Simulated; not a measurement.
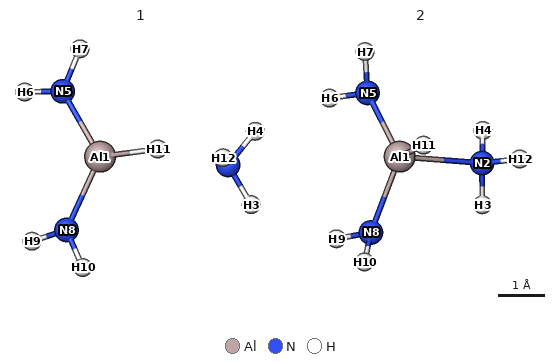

Two geometries of AlN$_{3}$H$_{8}$, drawn at one scale. One is the start of a relaxation, the other its converged end. The picture is a ball-and-stick view, seen at a tilt.

All numbers below come from RKS B3LYP-D4/6-31G*. Set-up: no spin polarisation; force threshold 0.03 eV/Å; at most 50 steps.

> Which geometry has the lower energy?

Structure 2 is the relaxed one. The run was meant to prepare an end point of a later path (reaction) calculation, from a guessed geometry; whether the relaxed structure still is that end point isn't judged here. After 10 geometry steps the energy has fallen by 19.9 kcal/mol. Largest force component: 0.72 eV/Å at the start, 0.024 eV/Å at the end. The largest move after the best rigid fit is that of H4, 1.16 Å. By element the largest moves are H 1.16 Å, N 0.66 Å, Al 0.43 Å. Near-neighbour distances that change, for instance: Al1–N2 3.110 → 2.075 Å, Al1–N5 1.784 → 1.829 Å, Al1–H11 1.570 → 1.606 Å, N2–H12 1.039 → 1.019 Å. New bonds form, among them: Al1–N2 (3.11 → 2.08 Å). Bond angles that change, for instance: Al1–N8–H10 123.6° → 118.1°, Al1–N5–H7 124.2° → 119.0°, Al1–N8–H9 126.2° → 121.5°.

The B3LYP-D4/6-31G* relaxation behind this (12 atoms in its input) took 43 s of wall time on one thread of Arm Neoverse V1, with a peak memory of 0.16 GiB. The command was `dft run input.yaml --threads 1 --pin off --max-ram 2048MiB --backend cpu --events-out ev --progress --plain --runs-dir out`. The host was shared with other jobs. The program was a development build.
